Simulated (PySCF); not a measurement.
## Two runs on TbBr2

System: TbBr2, charge +2.
Method of the first run: RKS PBE0, Tb lcecp-2-SVP with ECP53, Br def2-SVP; non-relativistic Hamiltonian with a scalar-relativistic core potential; density fitting (PySCF 2.14.0).

Text and figures count atoms from 1; the logs count them from 0 in places.

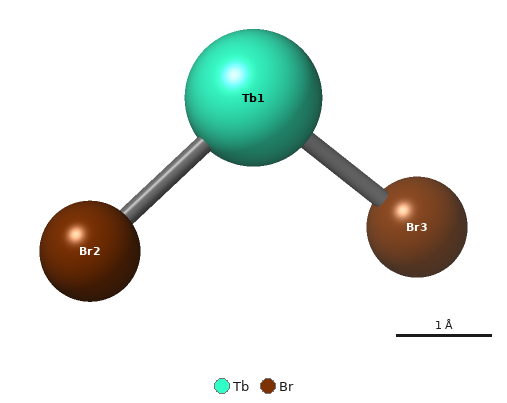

The input geometry (ball-and-stick view, seen at a tilt; atoms are numbered from 1 in the order of the input). Sticks mark near contacts.

### The input, the first run
```python
mol = gto.M(atom='''
Tb     0.00000     0.00000    -0.75347
Br     1.86689    -0.00000     0.75867
Br    -1.86689     0.00000     0.75867''',
    basis={'Tb': 'lcecp-2-SVP', 'Br': 'def2-SVP'},
    ecp={'Tb': 'lcecp-2-SVP'},
    charge=2, spin=0)
mf = dft.RKS(mol, xc='PBE0')
mf.grids.atom_grid = (50, 194)  # f atoms: at least (60, 302), unpruned
mf = mf.density_fit()  # Tb AutoAux, Br def2-universal-JKFIT
mf.conv_tol = 1e-08; mf.max_cycle = 55
mf.kernel(dm0)
```

The script is an equivalent of the set-up of the self-consistent field. The run itself was carried out by a driver, which started from the orbitals of the step before it where there was one and computed the further properties.

Launched with:
```bash
OMP_NUM_THREADS=2 python <driver script>
```

Hardware: 2 threads of Arm Neoverse V1, 24 GiB of memory available, shared host.

### Output (the first run)
```
init E= -5189.22040852024
  HOMO = -0.73806363442332  LUMO = -0.605592565218209  gap/eV = 3.60472
cycle= 1 E= -5189.73610041801  delta_E= -0.516  |g|= 0.429  |ddm|= 2.62
  HOMO = -0.69075432961041  LUMO = -0.497340772388676  gap/eV = 5.26305
cycle= 2 E= -5189.70069321496  delta_E= 0.0354  |g|= 0.503  |ddm|= 0.879
  HOMO = -0.688408593480727  LUMO = -0.567231975543795  gap/eV = 3.29738
cycle= 3 E= -5189.74285873483  delta_E= -0.0422  |g|= 0.34  |ddm|=  0.9
  HOMO = -0.703453663324254  LUMO = -0.547267032450376  gap/eV = 4.25005
cycle= 4 E= -5189.78334702416  delta_E= -0.0405  |g|= 0.0273  |ddm|= 0.395
  HOMO = -0.704108338689799  LUMO = -0.544625702892847  gap/eV = 4.33974
cycle= 5 E= -5189.78360080079  delta_E= -0.000254  |g|= 0.00553  |ddm|= 0.0306
  HOMO = -0.704560920291598  LUMO = -0.544526410949142  gap/eV = 4.35476
cycle= 6 E= -5189.78360795182  delta_E= -7.15e-06  |g|= 0.00075  |ddm|= 0.00631
  HOMO = -0.704525373893546  LUMO = -0.544504324237934  gap/eV = 4.35439
cycle= 7 E= -5189.78360811623  delta_E= -1.64e-07  |g|= 0.000241  |ddm|= 0.00084
  HOMO = -0.704514437642249  LUMO = -0.54451486744081  gap/eV = 4.35381
cycle= 8 E= -5189.78360813752  delta_E= -2.13e-08  |g|= 3.83e-05  |ddm|= 0.000336
  HOMO = -0.704517359641876  LUMO = -0.544521871732899  gap/eV = 4.35370
cycle= 9 E= -5189.78360813818  delta_E= -6.6e-10  |g|= 1.79e-05  |ddm|= 0.000101
  HOMO = -0.704519301144206  LUMO = -0.544515673566979  gap/eV = 4.35392
Extra cycle  E= -5189.78360813743  delta_E= 7.59e-10  |g|= 4.83e-05  |ddm|= 8.49e-05
converged SCF energy = -5189.78360813743
```

For the second run the input was changed thus:
```diff
-Tb     0.00000     0.00000    -0.75347
-Br     1.86689    -0.00000     0.75867
-Br    -1.86689     0.00000     0.75867''',
+Tb     0.00000     0.00000     0.00000
+Br     2.41080     0.00000     1.07890
+Br    -2.41080     0.00000     1.07890''',
```

Predict how the results change.

With the same method and basis, the second run lies 27.4 kcal/mol higher. The HOMO goes from −19.17 to −18.88 eV. The LUMO goes from −14.82 to −15.40 eV. The number of SCF iterations is the same.

### Output (the second run)
```
init E= -5189.08427704224
  HOMO = -0.712838482732698  LUMO = -0.603216509751805  gap/eV = 2.98297
cycle= 1 E= -5189.70737440548  delta_E= -0.623  |g|= 0.362  |ddm|= 2.43
  HOMO = -0.677389848576095  LUMO = -0.563310384812664  gap/eV = 3.10426
cycle= 2 E= -5189.72701797011  delta_E= -0.0196  |g|= 0.227  |ddm|= 0.625
  HOMO = -0.692650551969531  LUMO = -0.572797818955354  gap/eV = 3.26136
cycle= 3 E= -5189.73827004482  delta_E= -0.0113  |g|= 0.0652  |ddm|= 0.24
  HOMO = -0.695052877891669  LUMO = -0.564558533665364  gap/eV = 3.55093
cycle= 4 E= -5189.73954330431  delta_E= -0.00127  |g|= 0.0366  |ddm|= 0.131
  HOMO = -0.693538236742017  LUMO = -0.566311347671211  gap/eV = 3.46202
cycle= 5 E= -5189.74001801225  delta_E= -0.000475  |g|= 0.00316  |ddm|= 0.0493
  HOMO = -0.693777200436684  LUMO = -0.56613932855139  gap/eV = 3.47320
cycle= 6 E= -5189.74002073427  delta_E= -2.72e-06  |g|= 0.000484  |ddm|= 0.00411
  HOMO = -0.693818407694823  LUMO = -0.566118687825993  gap/eV = 3.47489
cycle= 7 E= -5189.74002088744  delta_E= -1.53e-07  |g|= 0.00013  |ddm|= 0.00126
  HOMO = -0.693825020148253  LUMO = -0.566110313184444  gap/eV = 3.47529
cycle= 8 E= -5189.74002090051  delta_E= -1.31e-08  |g|= 2.69e-05  |ddm|= 0.000424
  HOMO = -0.693826737525386  LUMO = -0.566106495951936  gap/eV = 3.47544
cycle= 9 E= -5189.74002090142  delta_E= -9.13e-10  |g|= 1.18e-05  |ddm|= 0.000146
  HOMO = -0.693827330616778  LUMO = -0.566102456096054  gap/eV = 3.47557
Extra cycle  E= -5189.74002090108  delta_E= 3.44e-10  |g|= 3.22e-05  |ddm|= 6.14e-05
converged SCF energy = -5189.74002090108
```

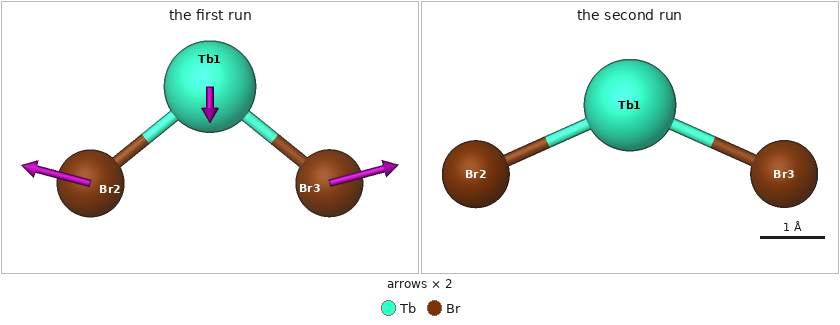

The two input geometries at one scale (ball-and-stick view, seen on its broad side). The pink arrows on the first give the shifts of the atoms after the best rigid fit, magnified 2 times. The largest moves after the best rigid fit, 0.56 Å, are those of Br2 and Br3. By element the largest moves are Br 0.56 Å, Tb 0.29 Å. Among the contacts that change: Tb1–Br2 2.402 → 2.641 Å.

### The two runs side by side

```csv
quantity,the first run,the second run
outcome,converged,converged
total energy (hartree),−5189.783608,−5189.740021
HOMO (eV),−19.17,−18.88
LUMO (eV),−14.82,−15.40
SCF iterations,9,9
basis functions,94,94
wall time (shared host),1.5 s,2.6 s
```
